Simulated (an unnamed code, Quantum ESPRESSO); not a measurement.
# Evanescent states of CsPbBr3, cubic perovskite type, lattice constant set to 5.88 Å, part 4 of 4

Aim: how fast states decay in the gap of CsPbBr3, cubic perovskite type, lattice constant set to 5.88 Å.

Quantum ESPRESSO 7.5; plane-wave DFT, PBE, GBRV ultrasoft pseudopotentials; cross-check by the unnamed code with PAW datasets.

So far. Step 2 (Ground state): The run needed 8 iterations to bring the estimated error under 1e-09 Ry.

**5. The same in the unnamed code**

A second code with its own PAW datasets, on the same atoms.

Level of this step: plane-wave DFT, PBE, unnamed-code PAW (unnamed code).

input.yaml

```yaml
crystal:
  lattice:
    - [5.88, 0.0, 0.0]
    - [0.0, 5.88, 0.0]
    - [0.0, 0.0, 5.88]
  atoms:
    - { symbol: Cs, position: [0.0, 0.0, 0.0] }
    - { symbol: Br, position: [0.5, 0.5, 0.0] }
    - { symbol: Pb, position: [0.5, 0.5, 0.5] }
    - { symbol: Br, position: [0.5, 0.0, 0.5] }
    - { symbol: Br, position: [0.0, 0.5, 0.5] }
kpoints:
  mp_grid: { grid: [6, 6, 6] }
hamiltonian:
  xc: pbe
scf:
  occupations: { method: fixed }
  convergence: { dr2_threshold: 1.0e-09 }
output:
  transmission:
    leads: [[0, 0]]
    kpoints: [[0, 0], [0.5, 0], [0.5, 0.5], [0.25, 0]]
    e_range: [-1.92, 4.48]
    de: 0.16
```

Launch:

```console
> dft run input.yaml --threads 2 --pin off --max-ram 4096MiB --backend cpu --events-out ev --progress --plain --runs-dir out
```

Numbers of over 12 decimals in the logs are rounded to 6 here.

Log:

```text
Engine: dft, aarch64-unknown-linux-gnu
Pseudopotentials: kind: paw
Pseudopotential: Cs, paw, valence charge 9, recommended cutoff 420 eV (normal), Cs.paw
Pseudopotential: Br, paw, valence charge 7, recommended cutoff 420 eV (normal), Br.paw
Pseudopotential: Pb, paw, valence charge 14, recommended cutoff 420 eV (normal), Pb.paw
Functional definition: PBE
  parameter kappa = 0.804
  parameter beta = 0.066725
  exchange = pbe_x(kappa = kappa, mu = beta*pi^2/3)
  correlation = pbe_c(beta = beta)
Crystal: 5 atoms, lattice volume = 203.297 Å³
Basis set: ecut = 420 eV, 3911 PW (Γ)
Bands: 27, of which v1, the nominal top of the filled ones, is band 22 counted from 1 (21 counted from 0)
Symmetry: 48 space group operations
Space group: Pm-3m (ITA 221), of the structure as read, at distance tolerance 5.9e-5 Å
k-points: 20 of 216
Non-local potential: Cs, projectors of the file, l = 0: 3, l = 1: 2, l = 2: 2, l = 3: 2
Non-local potential: Br, projectors of the file, l = 0: 2, l = 1: 2, l = 2: 2
Non-local potential: Pb, projectors of the file, l = 0: 2, l = 1: 2, l = 2: 2, l = 3: 2
PAW form: soft (Blöchl's): semilocal exchange-correlation on the pseudo side does not see the compensation charge
PAW one-centre angular grid: Cs, 194 points (default); XC on 64 Gauss nodes
PAW one-centre angular grid: Br, 110 points (default); XC on 64 Gauss nodes
PAW one-centre angular grid: Pb, 590 points (default); XC on 64 Gauss nodes
Initial density: superposition of atomic densities (neutral atoms: chi_scale 0, normalization atom), corrected by the library's trained network
Initial wavefunctions: pseudopotential atomic-orbital guess
Functional: x = pbe(κ = 0.804, μ = 0.219515), c = pbe(β = 0.066725)
SCF iter   1: F=—  HF=-25933.225307 eV  |F-HF|=—  |Δ(HF+E_count)|=         —  Δρ=4.41e-4  dr2=4.32e-4  ethr=1.77e-3  ⟨swp⟩=5.1  Hψ=2266  notcnv=0  defer=46
preconditioner: auto → Resta (q_TF=auto, 2.114 Å⁻¹)  ε∞=2.7  [insulator: Δε(μ)=1.557 eV  Ē_g=12.812 eV  n_scr=26 (ndim 8)  ℏωp=16.9 eV  f_vac=0.046  ε∞_Penn≈2.7]
SCF iter   2: F=—  HF=-25933.225042 eV  |F-HF|=—  |Δ(HF+E_count)|=   2.65e-4  Δρ=2.08e-4  dr2=1.03e-4  ethr=9.82e-7  ⟨swp⟩=3.0  Hψ=1612  notcnv=0  defer=57
SCF iter   3: F=—  HF=-25933.225119 eV  |F-HF|=—  |Δ(HF+E_count)|=   7.71e-5  Δρ=8.95e-5  dr2=1.74e-5  ethr=2.35e-7  ⟨swp⟩=2.1  Hψ=924  notcnv=0  defer=57
SCF iter   4: F=—  HF=-25933.225158 eV  |F-HF|=—  |Δ(HF+E_count)|=   3.84e-5  Δρ=3.16e-5  dr2=3.05e-6  ethr=3.95e-8  ⟨swp⟩=2.1  Hψ=804  notcnv=0  defer=52
SCF iter   5: F=—  HF=-25933.225164 eV  |F-HF|=—  |Δ(HF+E_count)|=   5.86e-6  Δρ=8.32e-6  dr2=2.03e-7  ethr=6.94e-9  ⟨swp⟩=2.0  Hψ=916  notcnv=0  defer=41
SCF iter   6: F=—  HF=-25933.225164 eV  |F-HF|=—  |Δ(HF+E_count)|=   1.47e-7  Δρ=1.13e-6  dr2=3.13e-9  ethr=4.61e-10  ⟨swp⟩=2.0  Hψ=938  notcnv=0  defer=42
SCF iter   7: F=-25933.225164 eV  HF=-25933.225164 eV  |F-HF|=4.37e-11  |Δ(HF+E_count)|=   5.89e-9  Δρ=3.04e-7  dr2=2.01e-10  ethr=2.27e-12  ⟨swp⟩=12.4  Hψ=2777  notcnv=0
SCF 1 converged in 7 iterations: F = -25933.225164 eV  dr2 = 2.01e-10
  greatest PAW one-centre occupation: 0.982 electrons in one spin orbital (limit 2), on the Pb atom at site 2 (counted from 0), in its partial waves of l = 2
transmission: 12 of 48 steps passed
transmission: 24 of 48 steps passed
transmission: 36 of 48 steps passed
transmission: 48 of 48 steps passed
SCF converged after 7 iterations
Free energy (F): -25933.225164 eV
Harris-Foulkes:  -25933.225164 eV  (|F-HF|=4.37e-11)
Internal energy: -25933.225164 eV  (E = F + TS)
E sigma→0 (E₀):  -25933.225164 eV
Fermi energy:    3.773340 eV
--- Per-component energies (eV) ---
  E_band       = -242.066175
  E_kinetic    = 829.941452
  E_local      = -2665.378084  (includes V_loc(G=0)·N_el)
  E_nonlocal   = 591.164276
  E_hartree    = 979.236453
  E_xc         = -1189.837556
  E_vxc        = -570.835668  (∫ρ·V_xc dr)
  E_paw        = -22209.471293  (= ΣΔE_a)
  E_vpaw       = -385.431557  (= ΣTr[D̂ρ^β])
  E_aug_tail   = 0.000046  (compensation charges beyond the density's cutoff)
  E_ewald      = -2268.880458
  E_smearing   = -0.000000  (= −TS)
  E_closure    = -0.000000  (closes the sum)
  Σ components = -25933.225164   (vs F -25933.225164, Δ=0.00e0)
--- Band table (eV; the first three rows and the last of 20) ---
  k-point 0: bands = [... 18 lower, 1.6146, 1.7316, 1.7316, 1.7316, 6.7816, 7.8783, 7.8783, 8.6320, ... 1 higher]
  k-point 1: bands = [... 18 lower, 1.5834, 1.7005, 1.7005, 1.7194, 7.0525, 8.0432, 8.0876, 8.7220, ... 1 higher]
  k-point 2: bands = [... 18 lower, 1.5179, 1.6479, 1.6479, 1.9227, 7.2146, 7.7808, 8.4831, 8.5807, ... 1 higher]
  k-point 19: bands = [... 18 lower, 2.0982, 2.0982, 2.0982, 3.7733, 5.3224, 5.3224, 5.3224, 8.2748, ... 1 higher]
--- Transmission ---
  basis      : 293 plane waves across, 12 finite elements along
  points     : 4, as listed
  energies   : 41 from -1.920000 to 4.480000 eV about the Fermi level, 0.160000 eV apart; the leads are filled to 0.774530 eV, and channels, transmission and decay are at 0.800000 eV
  crystal 0  : Cs1Br3Pb1, at the sites [0, 0], period 5.8800 Å: whole cells are its period
    offset         : up to 0.0000 Å between an atom of the period and one for which it stands
    channels       : 0.000000e0 a spin
    conductance    : none, the energies end too early or step too widely for 300 K: set another output.transmission.e_range or a lower de, or, where they end at an eighth of basis.ecutwfc, a higher one
    slowest decay  : 0.0983 /Å at (0.5000, 0.5000)
```

Wall time 4.2 min (2 threads of Arm Neoverse N1, shared host); peak memory 1 GiB; 6.9 min of CPU time.

This step gave:

| Item | Value |
| --- | --- |
| free energy | -25933.2252 eV |
| gap by band count | 1.549 eV |
| symmetry operations | 48 |
| slowest decay at the grid energy nearest mid-gap | 0.0983 Å⁻¹ |
| peak of the smallest κ at the zone centre | 0.1827 Å⁻¹ |
| peak of the smallest κ at (1/2, 0) | 0.1490 Å⁻¹ |
| peak of the smallest κ at (1/2, 1/2) | 0.09952 Å⁻¹ |
| peak of the smallest κ at (1/4, 0) | 0.1703 Å⁻¹ |
| valence top, on the run's zero | 3.773 eV |

K across = (0, 0) in the cell's reciprocal vectors; values within 0.0025 1/Å of each other count once, columns are sorted by size at each energy, a dash where no further value was kept. Im kz of the slowest decaying states against energy, zero at the highest filled level of the SCF mesh:

```csv
energy (eV),decay 1 (Å⁻¹),decay 2 (Å⁻¹),decay 3 (Å⁻¹)
-1.92,0.249,0.276,0.362
-1.60,0.362,0.428,0.464
-1.12,0.111,0.423,0.521
-0.80,0.145,0.441,0.548
-0.48,0.165,0.448,0.558
0.00,0.180,0.447,0.560
0.32,0.183,0.439,0.556
0.64,0.181,0.426,0.547
1.12,0.172,0.397,0.528
1.44,0.159,0.371,0.510
1.92,0.130,0.321,0.477
2.24,0.0968,0.276,0.450
2.56,0.0248,0.216,0.418
3.04,0.359,0.413,0.476
3.36,0.307,0.351,0.442
3.68,0.00584,0.238,0.270
4.16,0.323,0.477,0.767
4.48,0.0102,0.0427,0.247
```

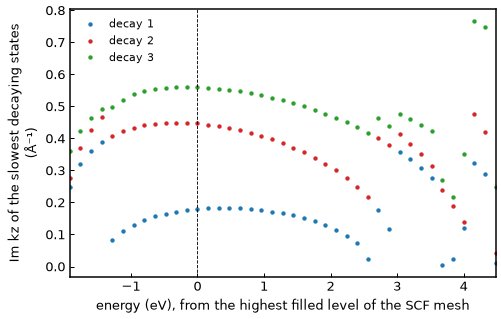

Im kz of the slowest decaying states against energy.

K across = (0, 0) in the cell's reciprocal vectors. Re kz of states that move upwards against energy, zero at the highest filled level of the SCF mesh:

```csv
energy (eV),channel 1 (Å⁻¹),channel 2 (Å⁻¹),channel 3 (Å⁻¹),channel 4 (Å⁻¹)
-1.440,0.515,-,-,-
-0.960,-,-,-,-
-0.480,-,-,-,-
0.000,-,-,-,-
0.480,-,-,-,-
0.960,-,-,-,-
1.440,-,-,-,-
1.920,-,-,-,-
2.560,-,-,-,-
3.040,-0.411,0.0597,-,-
3.520,-0.346,0.252,-,-
4.000,-0.307,0.354,-,-
```

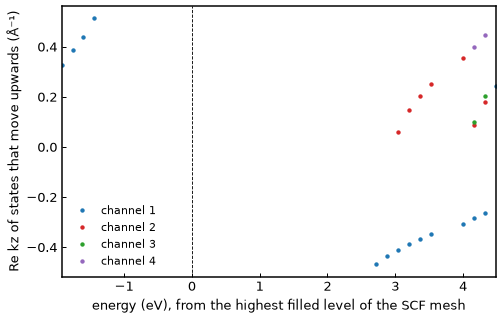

Re kz of states that move upwards against energy.

K across = (1/2, 0) in the cell's reciprocal vectors; values within 0.0025 1/Å of each other count once, columns are sorted by size at each energy, a dash where no further value was kept. Table of Im kz of the slowest decaying states by energy, zero at the highest filled level of the SCF mesh:

```csv
energy (eV),decay 1 (Å⁻¹),decay 2 (Å⁻¹),decay 3 (Å⁻¹)
-1.440,0.0622,0.254,0.478
-0.960,0.383,0.565,0.666
-0.480,0.0953,0.435,0.622
0.000,0.139,0.449,0.656
0.480,0.149,0.438,0.631
0.960,0.142,0.403,0.603
1.440,0.119,0.336,0.569
1.920,0.0670,0.195,0.529
2.560,0.463,0.619,0.645
3.040,0.302,0.388,0.582
3.520,0.351,0.536,0.542
4.000,0.262,0.413,0.475
```

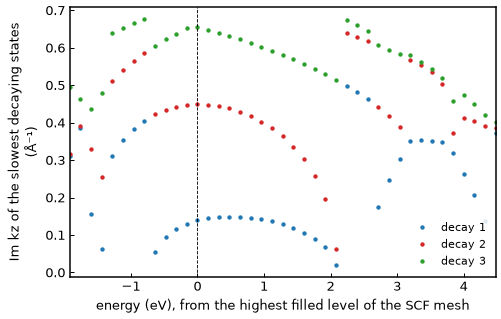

Im kz of the slowest decaying states, plotted against energy.

K across = (1/2, 1/2) in the cell's reciprocal vectors; values within 0.0025 1/Å of each other count once, columns are sorted by size at each energy, a dash where no further value was kept. Table of Im kz of the slowest decaying states by energy, zero at the highest filled level of the SCF mesh:

```csv
energy (eV),decay 1 (Å⁻¹),decay 2 (Å⁻¹),decay 3 (Å⁻¹)
-1.92,0.142,0.497,0.767
-1.60,0.127,0.199,0.533
-1.12,0.301,0.306,0.566
-0.80,0.270,0.345,0.503
-0.48,0.368,0.588,0.655
0.00,0.00124,0.373,0.593
0.32,0.0878,0.361,0.591
0.64,0.0995,0.335,0.586
1.12,0.0844,0.259,0.572
1.44,0.0467,0.143,0.558
1.92,0.531,0.698,0.769
2.24,0.170,0.508,0.673
2.56,0.286,0.481,0.645
3.04,0.382,0.431,0.595
3.36,0.388,0.434,0.556
3.68,0.336,0.512,0.515
4.16,0.224,0.433,0.492
4.48,0.0574,0.367,0.416
```

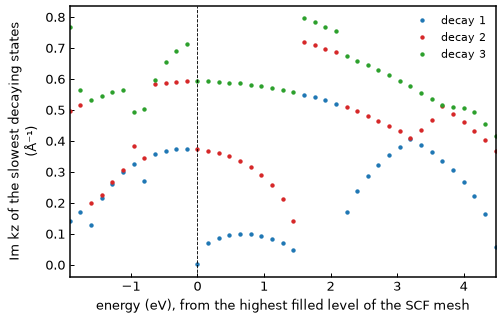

Im kz of the slowest decaying states, plotted against energy.

K across = (1/4, 0) in the cell's reciprocal vectors; values within 0.0025 1/Å of each other count once, columns are sorted by size at each energy, a dash where no further value was kept. The Im kz of the slowest decaying states by energy, zero at the highest filled level of the SCF mesh:

```csv
energy (eV),decay 1 (Å⁻¹),decay 2 (Å⁻¹),decay 3 (Å⁻¹)
-1.440,0.473,0.616,0.626
-0.960,0.106,0.551,0.571
-0.480,0.150,0.593,0.622
0.000,0.167,0.615,0.629
0.480,0.170,0.588,0.623
0.960,0.162,0.550,0.621
1.440,0.142,0.508,0.610
1.920,0.104,0.459,0.590
2.560,0.375,0.523,0.546
3.040,0.283,0.462,0.496
3.520,0.0940,0.321,0.385
4.000,0.0937,0.279,0.390
```

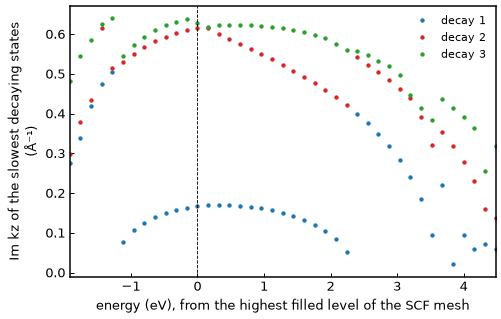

Im kz of the slowest decaying states, plotted against energy.

**6. Worked from the printed numbers**

T falls as exp(−2κd). With κ = 0.099 1/Å, 10 Å of barrier pass exp(−2 × 0.099 × 10) = 0.14 of that channel, interfaces aside.

**7. Results**

| Quantity | Value |
| --- | --- |
| gap on the SCF mesh | 1.56 eV |
| smallest κ at mid-gap among the four k points, at (1/2, 1/2) | 0.099 Å⁻¹ |
| peak of the smallest κ in the stop band at the zone centre | 0.183 Å⁻¹ |
| peak of the smallest κ in the stop band at (1/2, 0) | 0.149 Å⁻¹ |
| peak of the smallest κ in the stop band at (1/2, 1/2) | 0.100 Å⁻¹ |
| peak of the smallest κ in the stop band at (1/4, 0) | 0.171 Å⁻¹ |
| energy of the peak at the zone centre, over the highest filled level | 0.32 eV |
| peak at the zone centre by the unnamed code | 0.183 Å⁻¹ |

What this shows: With a gap of 1.56 eV on the mesh, the smallest κ at mid-gap among the four k points, at (1/2, 1/2) is 0.099 Å⁻¹ (PBE, GBRV ultrasoft). For a barrier with the Fermi level at mid-gap the slowest state found, at (1/2, 1/2), loses a factor of ten in probability every 12 Å or so. Stop bands away from the zone centre are mostly wider than the gap, so their peaks can lie above the conduction bottom. At the zone centre pwcond's peak is 0.183 and the unnamed code's 0.183 1/Å, 0 % apart. A semilocal gap is too small, often by a third to a half and by more in narrow-gap crystals, so real barriers decay faster. Spin-orbit coupling is left out; depending on the atoms that carry the levels of interest, it can split and shift them by tenths of an eV to an eV or more.

[Logs are printed without paths, hosts, clocks, repeated set-up lines and the standing remarks that a program may print on its own settings, such as how far it seeks lower states.]

[Hosts, paths, dates, database ids (printed as entryN), source tags and the programs' standing remarks are cut or masked in the printed files.]

[Maps of the electrostatic potential energy from the unnamed code leave out the sawtooth potential of an applied field or a dipole correction, so their vacuum need not be flat; planar profiles and work functions include it.]
